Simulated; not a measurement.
# Band structure of PdS₂

A single layer of PdS₂ with a hexagonal cell, 2.5 Å from its lowest to its highest nuclei, with a = 3.511 Å in the plane. These bands were calculated with the PBE functional (a plane-wave cutoff of 420 eV and 6 × 6 × 1 k-points). Dots are the computed points. Zero is the top of the valence band.

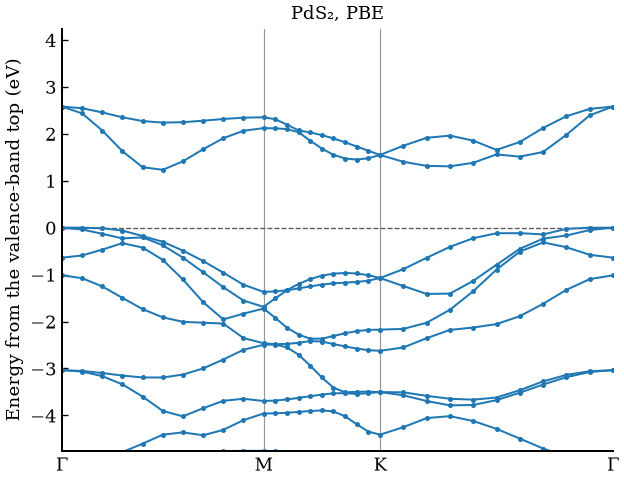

On the lines shown, the highest filled state is at Γ, the lowest empty one between Γ and M (about 50 % of the way from Γ). That makes an indirect gap of 1.23 eV. Vertical transitions start at 1.47 eV, between Γ and M (about 40 % of the way from Γ). Gaps from PBE tend to fall short of measured ones, often by a third or more. The run leaves out spin–orbit coupling, which splits some of these bands by up to a few tenths of an eV.

| point | highest filled (eV) | lowest empty (eV) | difference (eV) |
| --- | --- | --- | --- |
| Γ | 0.00 | 2.58 | 2.58 |
| M | −1.37 | 2.12 | 3.49 |
| K | −1.07 | 1.55 | 2.62 |

Measured cost: 2.7 s on 4 threads of Arm Neoverse V1, shared host (SCF and bands, PBE, PdS2, 3 atoms, k-mesh 6×6×1, cutoff 420 eV).
